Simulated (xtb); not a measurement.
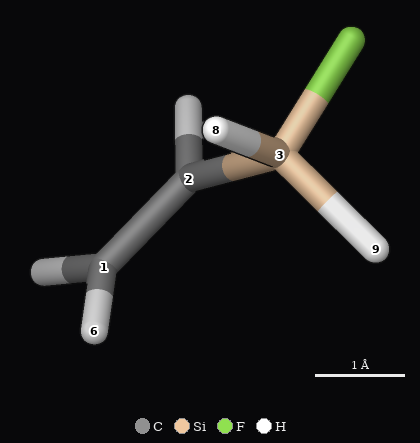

*The input geometry (stick view, seen at a tilt; atoms are numbered from 1 in the order of the input).*

Bond lengths as drawn: C–C 1.39 Å, C–H 0.95 to 1.18 Å, C–Si 1.94 Å, F–Si 1.58 Å and H–Si 1.34 to 1.53 Å.

Geometry relaxation of C2H5FSi (part 1 of 3)

System: C2H5FSi, SMILES C=C[SiH2]F.
Method: GFN2-xTB (xtb 6.7.1).

The program's output:
```
* xtb version 6.7.1
   ID    Z sym.   atoms
    1    6 C      1, 2
    2   14 Si     3
    3    9 F      4
    4    1 H      5-9

           -------------------------------------------------
          |                Calculation Setup                |
           -------------------------------------------------

          program call               : xtb geom.xyz -o normal -P 1
          coordinate file            : geom.xyz
          omp threads                :                     1

           -------------------------------------------------
          |                 G F N 2 - x T B                 |
           -------------------------------------------------

      * Hamiltonian:
        H0-scaling (s, p, d)           1.850000    2.230000    2.230000
        zeta-weighting                 0.500000
      * Dispersion:
        s8                             2.700000
        a1                             0.520000
        a2                             5.000000
        s9                             5.000000
      * Repulsion:
        kExp                           1.500000    1.000000
        rExp                           1.000000
      * Coulomb:
        alpha                          2.000000
        third order                    shell-resolved
        anisotropic                    true
        a3                             3.000000
        a5                             4.000000
        cn-shift                       1.200000
        cn-exp                         4.000000
        max-rad                        5.000000

          ...................................................
          :                      SETUP                      :
          :.................................................:
          :  # basis functions                  27          :
          :  # atomic orbitals                  26          :
          :  # shells                           14          :
          :  # electrons                        24          :
          :  max. iterations                   250          :
          :  Hamiltonian                  GFN2-xTB          :
          :  restarted?                      false          :
          :  GBSA solvation                  false          :
          :  PC potential                    false          :
          :  electronic temp.          300.0000000     K    :
          :  accuracy                    1.0000000          :
          :  -> integral cutoff          0.2500000E+02      :
          :  -> integral neglect         0.1000000E-07      :
          :  -> SCF convergence          0.1000000E-05 Eh   :
          :  -> wf. convergence          0.1000000E-03 e    :
          :  Broyden damping             0.4000000          :
          :  net charge                          0          :
          :  unpaired electrons                  0          :
          ...................................................

 iter      E             dE          RMSdq      gap      omega  full diag
   1    -13.3860976 -0.133861E+02  0.615E+00    4.19       0.0  T
   2    -13.4367421 -0.506444E-01  0.308E+00    4.00       1.0  T
   3    -13.4259412  0.108009E-01  0.264E+00    4.11       1.0  T
   4    -13.4442511 -0.183099E-01  0.140E+00    3.94       1.0  T
   5    -13.4443933 -0.142204E-03  0.915E-01    4.04       1.0  T
   6    -13.4454907 -0.109741E-02  0.230E-01    3.98       1.0  T
   7    -13.4456848 -0.194110E-03  0.814E-02    3.99       1.0  T
   8    -13.4456828  0.198768E-05  0.314E-02    3.99       1.1  T
   9    -13.4456855 -0.272726E-05  0.567E-03    3.99       5.9  T
  10    -13.4456856 -0.135808E-07  0.249E-03    3.99      13.4  T
  11    -13.4456856 -0.160417E-07  0.156E-03    3.99      21.4  T
  12    -13.4456856 -0.702969E-08  0.301E-04    3.99     110.7  T
  13    -13.4456856 -0.252484E-09  0.523E-05    3.99     637.7  T

   *** convergence criteria satisfied after 13 iterations ***

         #    Occupation            Energy/Eh            Energy/eV
      -------------------------------------------------------------
         1        2.0000           -0.8492314             -23.1088
       ...           ...                  ...                  ...
         6        2.0000           -0.5097503             -13.8710
         7        2.0000           -0.5052968             -13.7498
         8        2.0000           -0.4823062             -13.1242
         9        2.0000           -0.4683507             -12.7445
        10        2.0000           -0.4380364             -11.9196
        11        2.0000           -0.4064067             -11.0589
        12        2.0000           -0.3966226             -10.7927 (HOMO)
        13                         -0.2500114              -6.8032 (LUMO)
        14                         -0.1853931              -5.0448
        15                         -0.1739667              -4.7339
        16                         -0.1091143              -2.9692
        17                         -0.0331067              -0.9009
       ...                                ...                  ...
        26                          1.0738771              29.2217
      -------------------------------------------------------------
                  HL-Gap            0.1466113 Eh            3.9895 eV
             Fermi-level           -0.3233170 Eh           -8.7979 eV

 SCC (total)                   0 d,  0 h,  0 min,  0.046 sec
 SCC setup                      ...        0 min,  0.000 sec (  0.402%)
 Dispersion                     ...        0 min,  0.000 sec (  0.153%)
 classical contributions        ...        0 min,  0.000 sec (  0.058%)
 integral evaluation            ...        0 min,  0.007 sec ( 15.618%)
 iterations                     ...        0 min,  0.036 sec ( 77.628%)
 molecular gradient             ...        0 min,  0.002 sec (  5.338%)
 printout                       ...        0 min,  0.000 sec (  0.732%)

         :::::::::::::::::::::::::::::::::::::::::::::::::::::
         ::                     SUMMARY                     ::
         :::::::::::::::::::::::::::::::::::::::::::::::::::::
         :: total energy             -13.274797117780 Eh    ::
         :: gradient norm              0.280581005812 Eh/a0 ::
         :: HOMO-LUMO gap              3.989495295969 eV    ::
         ::.................................................::
         :: SCC energy               -13.445683664503 Eh    ::
         :: -> isotropic ES            0.025992618431 Eh    ::
         :: -> anisotropic ES          0.001486356053 Eh    ::
         :: -> anisotropic XC          0.005823713999 Eh    ::
         :: -> dispersion             -0.004343031889 Eh    ::
         :: repulsion energy           0.170886546723 Eh    ::
         :: add. restraining           0.000000000000 Eh    ::
         :: total charge              -0.000000000000 e     ::
         :::::::::::::::::::::::::::::::::::::::::::::::::::::

      -----------------------------------------------------------
     |                   =====================                   |
     |                        A N C O P T                        |
     |                   =====================                   |
     |               Approximate Normal Coordinate               |
     |                Rational Function Optimizer                |
      -----------------------------------------------------------
      -----------------------------------------------------------
     |                   =====================                   |
     |                        A N C O P T                        |
     |                   =====================                   |
     |               Approximate Normal Coordinate               |
     |                Rational Function Optimizer                |
      -----------------------------------------------------------

          ...................................................
          :                      SETUP                      :
          :.................................................:
          :   optimization level            normal          :
          :   max. optcycles                   200          :
          :   ANC micro-cycles                  20          :
          :   degrees of freedom                21          :
          :.................................................:
          :   RF solver                   davidson          :
          :   write xtbopt.log                true          :
          :   linear?                        false          :
          :   energy convergence         0.5000000E-05 Eh   :
          :   grad. convergence          0.1000000E-02 Eh/α :
          :   maxmium RF displ.          1.0000000          :
          :   Hlow (freq-cutoff)         0.1000000E-01      :
          :   Hmax (freq-cutoff)         5.0000000          :
          :   S6 in model hess.         20.0000000          :
          ...................................................

generating ANC from exact Hessian ...
Using Lindh-Hessian (1995)
 Shifting diagonal of input Hessian by    5.9828221777552910E-003
 Lowest  eigenvalues of input Hessian
    0.000000    0.000000    0.000000    0.000000    0.000000    0.000000
    0.010000    0.011111    0.014988    0.020410    0.033952    0.038789
    0.058903    0.065514    0.078611    0.089272    0.107986    0.175968
 Highest eigenvalues
    0.616394    0.882214    1.157536    1.334762    1.776383    1.820281

........................................................................
.............................. CYCLE    1 ..............................
........................................................................

 iter      E             dE          RMSdq      gap      omega  full diag
   1    -13.4456856 -0.134457E+02  0.275E-05    3.99       0.0  T
   2    -13.4456856 -0.109956E-11  0.145E-05    3.99    2301.4  T
   3    -13.4456856 -0.254019E-12  0.968E-06    3.99    3442.4  T
     SCC iter.                  ...        0 min,  0.031 sec
     gradient                   ...        0 min,  0.008 sec
 * total energy  :   -13.2747971 Eh     change       -0.9771739E-11 Eh
   gradient norm :     0.2805810 Eh/α   predicted     0.0000000E+00 (-100.00%)
   displ. norm   :     0.2665031 α      lambda       -0.5650018E-01
   maximum displ.:     0.1068845 α      in ANC's #11, #17, #10, ...

........................................................................
.............................. CYCLE    2 ..............................
........................................................................

 iter      E             dE          RMSdq      gap      omega  full diag
   1    -13.4575655 -0.134576E+02  0.700E-01    4.35       0.0  T
   2    -13.4576619 -0.964102E-04  0.448E-01    4.32       1.0  T
   3    -13.4575361  0.125820E-03  0.190E-01    4.35       1.0  T
   4    -13.4576281 -0.919947E-04  0.107E-01    4.32       1.0  T
   5    -13.4576926 -0.645735E-04  0.294E-02    4.33       1.1  T
   6    -13.4576931 -0.425193E-06  0.723E-03    4.33       4.6  T
   7    -13.4576932 -0.123875E-06  0.390E-03    4.33       8.5  T
   8    -13.4576932 -0.100190E-07  0.720E-04    4.33      46.3  T
   9    -13.4576932 -0.662510E-10  0.404E-04    4.33      82.5  T
     SCC iter.                  ...        0 min,  0.016 sec
     gradient                   ...        0 min,  0.005 sec
 * total energy  :   -13.3090028 Eh     change       -0.3420567E-01 Eh
   gradient norm :     0.0730175 Eh/α   predicted    -0.3025651E-01 ( -11.55%)
   displ. norm   :     0.2714483 α      lambda       -0.7485398E-02
   maximum displ.:     0.2378445 α      in ANC's #2, #8, #14, ...

........................................................................
.............................. CYCLE    3 ..............................
........................................................................

 iter      E             dE          RMSdq      gap      omega  full diag
   1    -13.4663167 -0.134663E+02  0.534E-01    4.45       0.0  T
   2    -13.4663511 -0.343980E-04  0.337E-01    4.44       1.0  T
   3    -13.4663501  0.963159E-06  0.872E-02    4.44       1.0  T
   4    -13.4663382  0.119945E-04  0.585E-02    4.43       1.0  T
   5    -13.4663576 -0.194136E-04  0.184E-02    4.44       1.8  T
   6    -13.4663578 -0.220091E-06  0.535E-03    4.44       6.2  T
   7    -13.4663578 -0.188450E-07  0.293E-03    4.44      11.4  T
   8    -13.4663578 -0.419998E-08  0.680E-04    4.44      49.0  T
   9    -13.4663578 -0.153756E-09  0.229E-04    4.44     145.4  T
     SCC iter.                  ...        0 min,  0.016 sec
     gradient                   ...        0 min,  0.016 sec
 * total energy  :   -13.3123557 Eh     change       -0.3352923E-02 Eh
   gradient norm :     0.0183934 Eh/α   predicted    -0.4018477E-02 (  19.85%)
   displ. norm   :     0.1852307 α      lambda       -0.1465557E-02
   maximum displ.:     0.1155112 α      in ANC's #4, #2, #8, ...

........................................................................
.............................. CYCLE    4 ..............................
........................................................................

 iter      E             dE          RMSdq      gap      omega  full diag
   1    -13.4625194 -0.134625E+02  0.375E-01    4.43       0.0  T
   2    -13.4625240 -0.460987E-05  0.235E-01    4.42       1.0  T
   3    -13.4625153  0.869113E-05  0.506E-02    4.43       1.0  T
   4    -13.4625240 -0.868583E-05  0.279E-02    4.42       1.2  T
   5    -13.4625266 -0.254392E-05  0.988E-03    4.43       3.4  T
   6    -13.4625266 -0.862728E-07  0.340E-03    4.42       9.8  T
   7    -13.4625267 -0.315042E-07  0.836E-04    4.42      39.9  T
   8    -13.4625267 -0.469996E-09  0.277E-04    4.42     120.4  T
     SCC iter.                  ...        0 min,  0.016 sec
     gradient                   ...        0 min,  0.012 sec
 * total energy  :   -13.3124423 Eh     change       -0.8654504E-04 Eh
   gradient norm :     0.0151185 Eh/α   predicted    -0.7579191E-03 ( 775.75%)
   displ. norm   :     0.0951044 α      lambda       -0.7808706E-03
   maximum displ.:     0.0541993 α      in ANC's #4, #1, #2, ...

........................................................................
.............................. CYCLE    5 ..............................
........................................................................

 iter      E             dE          RMSdq      gap      omega  full diag
   1    -13.4626214 -0.134626E+02  0.167E-01    4.43       0.0  T
   2    -13.4626221 -0.715749E-06  0.104E-01    4.43       1.0  T
   3    -13.4626224 -0.273311E-06  0.129E-02    4.43       2.6  T
   4    -13.4626222  0.152966E-06  0.820E-03    4.43       4.1  T
   5    -13.4626225 -0.230791E-06  0.287E-03    4.43      11.6  T
   6    -13.4626225 -0.353116E-07  0.886E-04    4.43      37.6  T
   7    -13.4626225 -0.210289E-08  0.342E-04    4.43      97.5  T
     SCC iter.                  ...        0 min,  0.017 sec
     gradient                   ...        0 min,  0.013 sec
 * total energy  :   -13.3128589 Eh     change       -0.4166617E-03 Eh
   gradient norm :     0.0038214 Eh/α   predicted    -0.3939675E-03 (  -5.45%)
   displ. norm   :     0.0226603 α      lambda       -0.3102636E-04
   maximum displ.:     0.0166247 α      in ANC's #3, #5, #8, ...

........................................................................
.............................. CYCLE    6 ..............................
........................................................................

 iter      E             dE          RMSdq      gap      omega  full diag
   1    -13.4628837 -0.134629E+02  0.492E-02    4.44       0.0  T
   2    -13.4628839 -0.261029E-06  0.293E-02    4.44       1.1  T
   3    -13.4628836  0.299835E-06  0.109E-02    4.44       3.1  T
   4    -13.4628838 -0.155402E-06  0.645E-03    4.44       5.2  T
   5    -13.4628840 -0.216471E-06  0.150E-03    4.44      22.2  T
   6    -13.4628840 -0.850383E-09  0.109E-03    4.44      30.6  T
   7    -13.4628840 -0.114976E-08  0.375E-04    4.44      88.8  T
   8    -13.4628840 -0.604548E-10  0.680E-05    4.44     490.5  T
     SCC iter.                  ...        0 min,  0.008 sec
     gradient                   ...        0 min,  0.006 sec
 * total energy  :   -13.3128801 Eh     change       -0.2117243E-04 Eh
   gradient norm :     0.0027603 Eh/α   predicted    -0.1552118E-04 ( -26.69%)
   displ. norm   :     0.0244888 α      lambda       -0.1862532E-04
   maximum displ.:     0.0164860 α      in ANC's #3, #1, #13, ...

........................................................................
.............................. CYCLE    7 ..............................
........................................................................

 iter      E             dE          RMSdq      gap      omega  full diag
   1    -13.4624229 -0.134624E+02  0.431E-02    4.44       0.0  T
   2    -13.4624231 -0.245156E-06  0.247E-02    4.44       1.3  T
   3    -13.4624231  0.310942E-07  0.835E-03    4.44       4.0  T
   4    -13.4624230  0.761433E-07  0.498E-03    4.44       6.7  T
   5    -13.4624232 -0.149723E-06  0.131E-03    4.44      25.4  T
   6    -13.4624232 -0.572565E-08  0.750E-04    4.44      44.4  T
   7    -13.4624232 -0.340030E-09  0.285E-04    4.44     116.8  T
     SCC iter.                  ...        0 min,  0.007 sec
     gradient                   ...        0 min,  0.009 sec
 * total energy  :   -13.3128897 Eh     change       -0.9576900E-05 Eh
   gradient norm :     0.0007309 Eh/α   predicted    -0.9319374E-05 (  -2.69%)
   displ. norm   :     0.0139536 α      lambda       -0.2455625E-05
   maximum displ.:     0.0107092 α      in ANC's #3, #2, #8, ...
```

Run time: the xtb run behind this (9 atoms in its input) needed 0.55 s on one thread of Intel Xeon at 2.5 GHz (Skylake/Cascade Lake). Command: `xtb geom.xyz -o normal -P 1 > geom.out 2> xtb.err`. The host was shared with other jobs, which can slow a run.
